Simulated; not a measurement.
**Geometry relaxation of SiF4**

- system: SiF4 (molecule in a box, 5 atoms in the cell)
- method: DFT PBE, scalar-relativistic, plane waves, PAW, no spin polarisation

It belongs to a series of runs on one base structure; here: gas reference in a box. Figures and captions count atoms from 1; the log counts them from 0 in places.

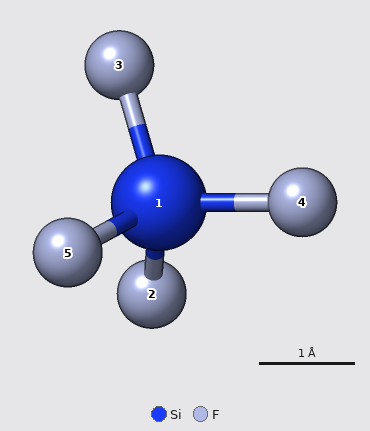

**Figure 1.** The input geometry (ball-and-stick view of the molecule without its box, seen at a tilt; atoms are numbered from 1 in the order of the input).

Key numbers:

```csv
quantity,value
outcome,converged
electrons treated,32
free energy,−3873.8428 eV
Fermi energy,−5.839 eV
gap on the k-point mesh,9.26 eV
final volume,3045.00 Å³
largest force (length of the vector) at the end,under 0.001 eV/Å
hardware,"4 threads of Arm Neoverse V2, 240 GiB of memory available, shared host"
wall time,13 s (CPU time 48 s)
peak memory,1.4 GiB
```

Input file:
```yaml
crystal:
  lattice:
    - [14.0, 0.0, 0.0]
    - [0.0, 14.5, 0.0]
    - [0.0, 0.0, 15.0]
  atoms:
    - { symbol: Si, position: [0.5006522486, 0.499336409, 0.4999566759] }
    - { symbol: F, position: [0.5634713045, 0.5628682409, 0.5592037595] }
    - { symbol: F, position: [0.5654840048, 0.4367202416, 0.440092155] }
    - { symbol: F, position: [0.4345681715, 0.5632797584, 0.4385060351] }
    - { symbol: F, position: [0.4345159952, 0.4369803468, 0.5614939649] }
  symmetry: { detect: false }
basis:
  ecutwfc: 420
kpoints:
  mp_grid: { grid: [1, 1, 1] }
hamiltonian:
  xc: pbe
scf:
  occupations: { method: gaussian, width: 0.005 }
output:
  forces: true
  eigenvalues: true
relax:
  adjacent_minimum: "off"
  f_tol: 0.01
  max_steps: 120
```

Command:
```bash
dft run input.yaml --threads 4 --pin off --max-ram 11264MiB --backend cpu --events-out ev --progress --plain --runs-dir out
```

The program's output:
```
Engine: dft, aarch64-unknown-linux-gnu
Pseudopotentials: kind: paw
Pseudopotential: Si, paw, valence charge 4, recommended cutoff 420 eV (normal), Si.paw
Pseudopotential: F, paw, valence charge 7, recommended cutoff 420 eV (normal), F.paw
Functional definition: PBE
  parameter kappa = 0.804
  parameter beta = 0.06672455060314922
  exchange = pbe_x(kappa = kappa, mu = beta*pi^2/3)
  correlation = pbe_c(beta = beta)
Crystal: 5 atoms, lattice volume = 3045.000 Å³
Basis set: ecut = 420 eV, 59533 PW (Γ), exchange–correlation on 192×200×216 points (8 copies of the dense FFT grid, shifted against one another)
Bands: 21, of which v1, the nominal top of the filled ones, is band 16 counted from 1 (15 counted from 0)
Symmetry: 1 space group operations
k-points: 1
Non-local potential: Si, projectors of the file, l = 0: 2, l = 1: 2, l = 2: 2
Non-local potential: F, projectors of the file, l = 0: 2, l = 1: 2, l = 2: 1
PAW form: soft (Blöchl's): semilocal exchange-correlation on the pseudo side does not see the compensation charge
PAW one-centre angular grid: Si, 110 points (default); XC on 64 Gauss nodes
PAW one-centre angular grid: F, 110 points (default); XC on 64 Gauss nodes
Initial density: superposition of atomic densities (neutral atoms: chi_scale 0, normalization atom), corrected by the library's trained network
Initial wavefunctions: pseudopotential atomic-orbital guess
Functional: x = pbe(κ = 0.804, μ = 0.2195149727645171), c = pbe(β = 0.06672455060314922)
SCF iter   1: F=—  HF=-3873.816988 eV  |F-HF|=—  |Δ(HF+E_count)|=         —  Δρ=4.04e-4  dr2=1.05e-2  ethr=1.77e-3  ⟨swp⟩=12.0  Hψ=158  notcnv=0
preconditioner: auto → Resta (q_TF=auto, 1.277 Å⁻¹)  ε∞=1.1  [insulator: Δε(μ)=9.170 eV  Ē_g=11.880 eV  σ=0.005 eV  W_gap=1.00  n_scr=94 (ndim 8)  ℏωp=3.3 eV  f_vac=0.955  D(μ)=0.00/eV (n_scr^D=0)  ε∞_Penn≈1.1  vacuum switching on, ρ_ref=1.0e-2 e/Å³]
SCF iter   2: F=—  HF=-3873.815378 eV  |F-HF|=—  |Δ(HF+E_count)|=   1.61e-3  Δρ=2.40e-4  dr2=1.06e-3  ethr=3.27e-5  ⟨swp⟩=5.0  Hψ=54  notcnv=0  defer=1
SCF iter   3: F=—  HF=-3873.815812 eV  |F-HF|=—  |Δ(HF+E_count)|=   4.34e-4  Δρ=8.75e-5  dr2=1.85e-4  ethr=3.31e-6  ⟨swp⟩=6.0  Hψ=51  notcnv=0  defer=1
SCF iter   4: F=—  HF=-3873.816083 eV  |F-HF|=—  |Δ(HF+E_count)|=   2.71e-4  Δρ=3.23e-5  dr2=2.82e-5  ethr=5.79e-7  ⟨swp⟩=6.0  Hψ=46  notcnv=0  defer=1
SCF iter   5: F=—  HF=-3873.816219 eV  |F-HF|=—  |Δ(HF+E_count)|=   1.36e-4  Δρ=1.24e-5  dr2=2.90e-6  ethr=8.81e-8  ⟨swp⟩=7.0  Hψ=51  notcnv=0  defer=1
iter 6 did not close the SCF: its close was put off until two iterations running show no level that it waits for move by more than its bar (scf_convergence_deferred on its scf_iter line)
SCF iter   6: F=-3873.816228 eV  HF=-3873.816228 eV  |F-HF|=3.08e-7  |Δ(HF+E_count)|=   8.31e-6  Δρ=1.88e-6  dr2=4.98e-8  ethr=7.81e-9  ⟨swp⟩=17.0  Hψ=130  notcnv=0
SCF iter   7: F=-3873.816228 eV  HF=-3873.816228 eV  |F-HF|=3.75e-9  |Δ(HF+E_count)|=   3.19e-7  Δρ=3.83e-7  dr2=4.37e-9  ethr=1.56e-10  ⟨swp⟩=10.0  Hψ=101  notcnv=0
SCF 1 converged in 7 iterations: F = -3873.816228 eV  dr2 = 4.37e-9
  greatest PAW one-centre occupation: 0.933 electrons in one spin orbital (limit 2), on the F atom at site 1 (counted from 0), in its partial waves of l = 0
relax step   1: F+E_penalty+E_count = -3873.81622793 eV  Δ(F+E_penalty+E_count) = +0.000e0 eV  max|allowed force component| = 1.420e0 eV/Å  Δτ_max = 0.0000 Å  (7 SCF iters, dr2 threshold 2.50e-6 eV, accepted)
Initial density: handed on by an earlier stage of this run
Initial wavefunctions: those handed on with the density
iter 1 solved again at ethr=3.10e-6 eV; its pass at ethr=3.10e-3 eV (dr2=9.91e-4 eV) is discarded
SCF iter   1: F=—  HF=-3873.832447 eV  |F-HF|=—  |Δ(HF+E_count)|=         —  Δρ=2.83e-4  dr2=1.18e-3  ethr=3.10e-6  ⟨swp⟩=4.0  Hψ=100  notcnv=0  defer=1
preconditioner: auto → Resta (q_TF=auto, 1.277 Å⁻¹)  ε∞=1.1  [insulator: Δε(μ)=9.194 eV  Ē_g=11.971 eV  σ=0.005 eV  W_gap=1.00  n_scr=94 (ndim 8)  ℏωp=3.3 eV  f_vac=0.953  D(μ)=0.00/eV (n_scr^D=0)  ε∞_Penn≈1.1  vacuum switching on, ρ_ref=1.0e-2 e/Å³]
SCF iter   2: F=—  HF=-3873.832045 eV  |F-HF|=—  |Δ(HF+E_count)|=   4.01e-4  Δρ=1.04e-4  dr2=1.33e-4  ethr=3.10e-6  ⟨swp⟩=3.0  Hψ=38  notcnv=0  defer=1
SCF iter   3: F=-3873.832010 eV  HF=-3873.832033 eV  |F-HF|=2.37e-5  |Δ(HF+E_count)|=   1.21e-5  Δρ=4.69e-5  dr2=3.20e-5  ethr=3.13e-7  ⟨swp⟩=13.0  Hψ=136  notcnv=0
SCF 2 converged in 3 iterations: F = -3873.832010 eV  dr2 = 3.20e-5
relax step   2: F+E_penalty+E_count = -3873.83200967 eV  Δ(F+E_penalty+E_count) = -1.578e-2 eV  max|allowed force component| = 9.257e-1 eV/Å  Δτ_max = 0.0083 Å  (3 SCF iters, dr2 threshold 1.00e-4 eV, accepted)
SCF iter   1: F=—  HF=-3873.844132 eV  |F-HF|=—  |Δ(HF+E_count)|=         —  Δρ=4.62e-4  dr2=3.59e-3  ethr=9.62e-5  ⟨swp⟩=4.0  Hψ=63  notcnv=0  defer=1
preconditioner: auto → Resta (q_TF=auto, 1.277 Å⁻¹)  ε∞=1.1  [insulator: Δε(μ)=9.250 eV  Ē_g=11.977 eV  σ=0.005 eV  W_gap=1.00  n_scr=94 (ndim 8)  ℏωp=3.3 eV  f_vac=0.953  D(μ)=0.00/eV (n_scr^D=0)  ε∞_Penn≈1.1  vacuum switching on, ρ_ref=1.0e-2 e/Å³]
SCF iter   2: F=—  HF=-3873.842878 eV  |F-HF|=—  |Δ(HF+E_count)|=   1.25e-3  Δρ=1.80e-4  dr2=4.84e-4  ethr=1.12e-5  ⟨swp⟩=5.0  Hψ=55  notcnv=0  defer=1
SCF iter   3: F=—  HF=-3873.842828 eV  |F-HF|=—  |Δ(HF+E_count)|=   4.95e-5  Δρ=1.07e-4  dr2=1.85e-4  ethr=1.51e-6  ⟨swp⟩=7.0  Hψ=46  notcnv=0  defer=1
SCF iter   4: F=-3873.842786 eV  HF=-3873.842782 eV  |F-HF|=3.29e-6  |Δ(HF+E_count)|=   4.62e-5  Δρ=2.35e-5  dr2=4.93e-6  ethr=1.67e-7  ⟨swp⟩=14.0  Hψ=134  notcnv=0
SCF 3 converged in 4 iterations: F = -3873.842786 eV  dr2 = 4.93e-6
relax step   3: F+E_penalty+E_count = -3873.84278554 eV  Δ(F+E_penalty+E_count) = -1.078e-2 eV  max|allowed force component| = 2.179e-2 eV/Å  Δτ_max = 0.0124 Å  (4 SCF iters, dr2 threshold 5.36e-5 eV, accepted)
iter 1 solved again at ethr=1.54e-8 eV; its pass at ethr=3.10e-3 eV (dr2=4.94e-6 eV) is discarded
SCF iter   1: F=—  HF=-3873.842739 eV  |F-HF|=—  |Δ(HF+E_count)|=         —  Δρ=2.35e-5  dr2=4.94e-6  ethr=1.54e-8  ⟨swp⟩=1.0  Hψ=66  notcnv=0
preconditioner: auto → Resta (q_TF=auto, 1.277 Å⁻¹)  ε∞=1.1  [insulator: Δε(μ)=9.261 eV  Ē_g=11.987 eV  σ=0.005 eV  W_gap=1.00  n_scr=94 (ndim 8)  ℏωp=3.3 eV  f_vac=0.953  D(μ)=0.00/eV (n_scr^D=0)  ε∞_Penn≈1.1  vacuum switching on, ρ_ref=1.0e-2 e/Å³]
SCF iter   2: F=—  HF=-3873.842785 eV  |F-HF|=—  |Δ(HF+E_count)|=   4.60e-5  Δρ=1.19e-5  dr2=1.08e-6  ethr=1.54e-8  ⟨swp⟩=3.0  Hψ=35  notcnv=0
SCF iter   3: F=—  HF=-3873.842786 eV  |F-HF|=—  |Δ(HF+E_count)|=   1.53e-6  Δρ=6.23e-6  dr2=6.84e-7  ethr=3.37e-9  ⟨swp⟩=2.0  Hψ=38  notcnv=0
SCF iter   4: F=-3873.842786 eV  HF=-3873.842786 eV  |F-HF|=5.67e-9  |Δ(HF+E_count)|=   4.07e-8  Δρ=6.36e-7  dr2=4.43e-9  ethr=3.13e-10  ⟨swp⟩=8.0  Hψ=117  notcnv=0
SCF 4 converged in 4 iterations: F = -3873.842786 eV  dr2 = 4.43e-9
  greatest PAW one-centre occupation: 0.933 electrons in one spin orbital (limit 2), on the F atom at site 2 (counted from 0), in its partial waves of l = 0
relax step   4: F+E_penalty+E_count = -3873.84278622 eV  Δ(F+E_penalty+E_count) = -6.789e-7 eV  max|allowed force component| = 2.164e-2 eV/Å  Δτ_max = 0.0000 Å  (4 SCF iters, accepted)
SCF iter   1: F=—  HF=-3873.842735 eV  |F-HF|=—  |Δ(HF+E_count)|=         —  Δρ=4.12e-5  dr2=2.97e-5  ethr=1.40e-6  ⟨swp⟩=4.0  Hψ=59  notcnv=0  defer=1
preconditioner: auto → Resta (q_TF=auto, 1.277 Å⁻¹)  ε∞=1.1  [insulator: Δε(μ)=9.255 eV  Ē_g=11.980 eV  σ=0.005 eV  W_gap=1.00  n_scr=94 (ndim 8)  ℏωp=3.3 eV  f_vac=0.953  D(μ)=0.00/eV (n_scr^D=0)  ε∞_Penn≈1.1  vacuum switching on, ρ_ref=1.0e-2 e/Å³]
SCF iter   2: F=—  HF=-3873.842833 eV  |F-HF|=—  |Δ(HF+E_count)|=   9.86e-5  Δρ=1.53e-5  dr2=2.24e-6  ethr=9.27e-8  ⟨swp⟩=3.0  Hψ=46  notcnv=0  defer=1
SCF iter   3: F=—  HF=-3873.842834 eV  |F-HF|=—  |Δ(HF+E_count)|=   8.62e-7  Δρ=6.18e-6  dr2=3.96e-7  ethr=7.00e-9  ⟨swp⟩=2.0  Hψ=37  notcnv=0  defer=1
SCF iter   4: F=-3873.842835 eV  HF=-3873.842834 eV  |F-HF|=1.68e-7  |Δ(HF+E_count)|=   1.36e-7  Δρ=2.52e-6  dr2=4.46e-8  ethr=3.13e-10  ⟨swp⟩=11.0  Hψ=116  notcnv=0
SCF 5 converged in 4 iterations: F = -3873.842835 eV  dr2 = 4.46e-8
relax step   5: F+E_penalty+E_count = -3873.84283452 eV  Δ(F+E_penalty+E_count) = -4.830e-5 eV  max|allowed force component| = 1.534e-4 eV/Å  Δτ_max = 0.0015 Å  (4 SCF iters, accepted)
```

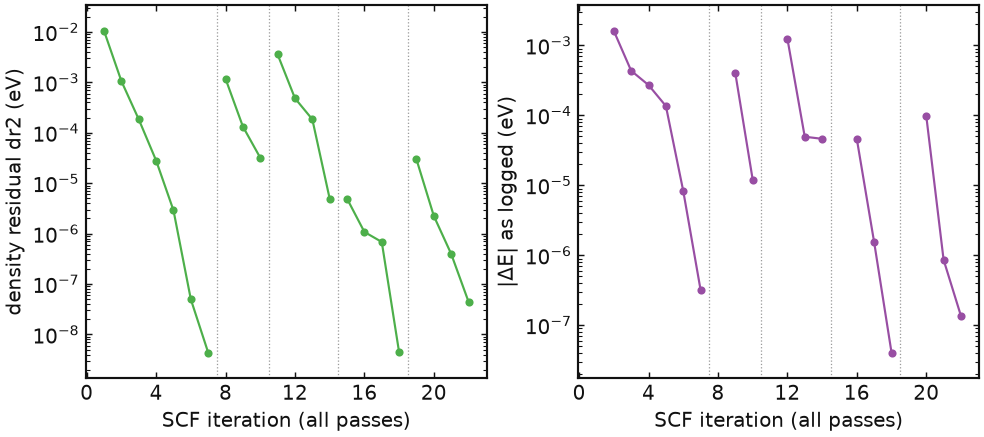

**Figure 2.** Convergence of the self-consistent field: density residual dr2 and size of the energy change against the SCF iteration. The dotted lines part the SCF passes of the relaxation: geometry steps, rejected trials and re-solves on a re-selected basis. The 5 passes take 3 to 7 iterations each, 22 in all.

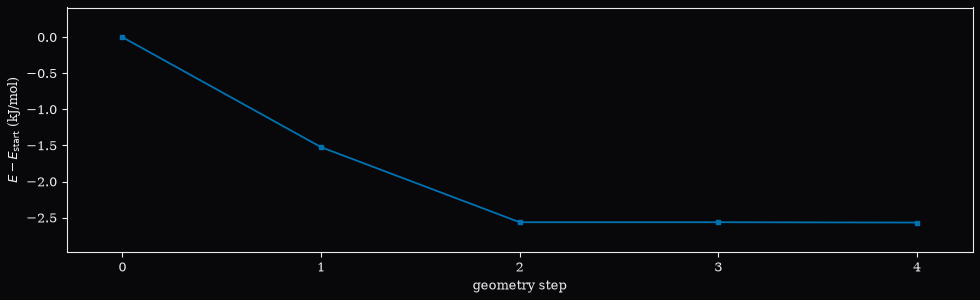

**Figure 3.** Progress of the relaxation, step by step (the first geometry is step 0 here and step 1 in the log).

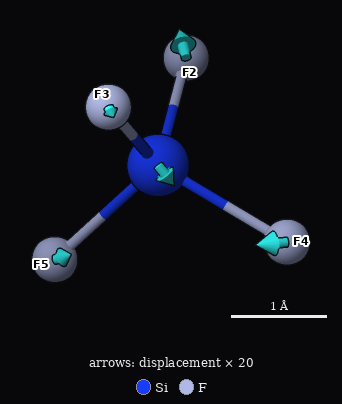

**Figure 4.** The starting structure with the displacements as teal arrows, magnified 20 times (ball-and-stick view of the molecule without its box, seen at a tilt). The two geometries are laid on each other by the best rigid fit. Over 4 geometry steps the energy falls by 2.57 kJ/mol. The largest force component goes from 1.4 to 0.00015 eV/Å. The largest move after the best rigid fit is that of F2, 0.021 Å. Largest moves by element: F 0.021 Å, Si 0.015 Å. Distances before and after: Si1–F4 1.602 → 1.577 Å, Si1–F2 1.553 → 1.577 Å, Si1–F5 1.590 → 1.577 Å, Si1–F3 1.567 → 1.577 Å. (Atoms are counted from 1 in the order of the input.)

```
SCF converged after 4 iterations
Free energy (F): -3873.842835 eV
Harris-Foulkes:  -3873.842834 eV  (|F-HF|=1.68e-7)
Internal energy: -3873.842835 eV  (E = F + TS)
E sigma→0 (E₀):  -3873.842835 eV
Fermi energy:    -5.839322 eV
--- Per-component energies (eV) ---
  E_band       = -532.285878
  E_kinetic    = 872.189255
  E_local      = -8242.676795  (includes V_loc(G=0)·N_el)
  E_nonlocal   = 315.906865
  E_hartree    = 3622.448608
  E_xc         = -373.700052
  E_vxc        = -454.972371  (∫ρ·V_xc dr)
  E_paw        = -1315.535009  (= ΣΔE_a)
  E_vpaw       = -267.632532  (= ΣTr[D̂ρ^β])
  E_aug_tail   = 0.008351  (compensation charges beyond the density's cutoff)
  E_ewald      = 1247.515944
  E_smearing   = -0.000000  (= −TS)
  E_closure    = -0.000000  (closes the sum)
  Σ components = -3873.842835   (vs F -3873.842835, Δ=0.00e0)
--- Forces (eV/Å), atoms counted from 1 ---
  atom   1  Si    -0.00008570     0.00014087     0.00000342
  atom   2  F      0.00000725    -0.00014614    -0.00003236
  atom   3  F      0.00007282     0.00006475    -0.00001406
  atom   4  F      0.00000326    -0.00006491     0.00000286
  atom   5  F     -0.00001619     0.00004182     0.00004284
  max |Σ_I F_I| component: 3.64e-5 eV/Å
--- Band table (eV) ---
  k-point 0: bands = ["-31.4637", "-30.5588", "-30.5587", "-30.5585", "-14.9566", "-13.0652", "-13.0651", "-13.0650", "-11.5918", "-11.5917", "-11.4219", "-11.4219", "-11.4218", "-10.4675", "-10.4674", "-10.4674", "-1.2113", "0.2448", "0.4161", "0.4368", "0.4601"]
--- Relaxed structure (5 steps of the walk, 5 accepted, 0 SCFs on fresh bases) ---
  F+E_penalty+E_count = -3873.84283452 eV   max|allowed force component| = 1.534e-4 eV/Å
  atoms:
    - { symbol: Si, position: [0.4997384775358121, 0.4998371114499521, 0.4998505846057411] }
    - { symbol: F, position: [0.5644354398156787, 0.5632497091543509, 0.5602195007175497] }
    - { symbol: F, position: [0.5650789966736818, 0.4367326003052721, 0.43978508111191467] }
    - { symbol: F, position: [0.43472456913956764, 0.5619782385154647, 0.43854994270467285] }
    - { symbol: F, position: [0.4347142414352599, 0.4373873372749601, 0.5608474812601214] }
```

Trajectory as extended XYZ (Å, eV, eV/Å), 5 frames, from step=1 to step=5:
```
5
Lattice="14.0000 0.0000 0.0000 0.0000 14.5000 0.0000 0.0000 0.0000 15.0000" Properties=species:S:1:pos:R:3:forces:R:3 step=1 energy=-3873.81623
Si    7.0091    7.2404    7.4993   -1.4197   0.0450  -0.4564
F     7.8886    8.1616    8.3881    0.5487   0.4706   0.5296
F     7.9168    6.3324    6.6014    0.1633  -0.2034  -0.1888
F     6.0840    8.1676    6.5776    0.4372  -0.5265   0.3982
F     6.0832    6.3362    8.4224    0.2705   0.2143  -0.2826
5
Lattice="14.0000 0.0000 0.0000 0.0000 14.5000 0.0000 0.0000 0.0000 15.0000" Properties=species:S:1:pos:R:3:forces:R:3 step=2 energy=-3873.83201
Si    7.0058    7.2427    7.4991   -0.9256   0.0615  -0.2899
F     7.8930    8.1655    8.3938    0.3444   0.2725   0.3229
F     7.9139    6.3313    6.5992    0.1153  -0.1272  -0.1174
F     6.0851    8.1604    6.5792    0.2883  -0.3393   0.2543
F     6.0839    6.3383    8.4175    0.1778   0.1325  -0.1700
5
Lattice="14.0000 0.0000 0.0000 0.0000 14.5000 0.0000 0.0000 0.0000 15.0000" Properties=species:S:1:pos:R:3:forces:R:3 step=3 energy=-3873.84279
Si    6.9962    7.2479    7.4978    0.0012   0.0016  -0.0004
F     7.9015    8.1673    8.4027    0.0129   0.0130   0.0142
F     7.9101    6.3324    6.5978    0.0216  -0.0149  -0.0218
F     6.0868    8.1491    6.5786   -0.0148   0.0113  -0.0121
F     6.0871    6.3416    8.4119   -0.0217  -0.0114   0.0197
5
Lattice="14.0000 0.0000 0.0000 0.0000 14.5000 0.0000 0.0000 0.0000 15.0000" Properties=species:S:1:pos:R:3:forces:R:3 step=4 energy=-3873.84279
Si    6.9962    7.2479    7.4978    0.0004   0.0025  -0.0003
F     7.9015    8.1673    8.4027    0.0142   0.0135   0.0154
F     7.9101    6.3324    6.5978    0.0209  -0.0148  -0.0216
F     6.0868    8.1491    6.5786   -0.0144   0.0098  -0.0119
F     6.0871    6.3416    8.4119   -0.0209  -0.0111   0.0186
5
Lattice="14.0000 0.0000 0.0000 0.0000 14.5000 0.0000 0.0000 0.0000 15.0000" Properties=species:S:1:pos:R:3:forces:R:3 step=5 energy=-3873.84283
Si    6.9963    7.2476    7.4978   -0.0001   0.0001   0.0000
F     7.9021    8.1671    8.4033    0.0000  -0.0001   0.0000
F     7.9111    6.3326    6.5968    0.0001   0.0001   0.0000
F     6.0861    8.1487    6.5782    0.0000  -0.0001   0.0000
F     6.0860    6.3421    8.4127    0.0000   0.0000   0.0000
```
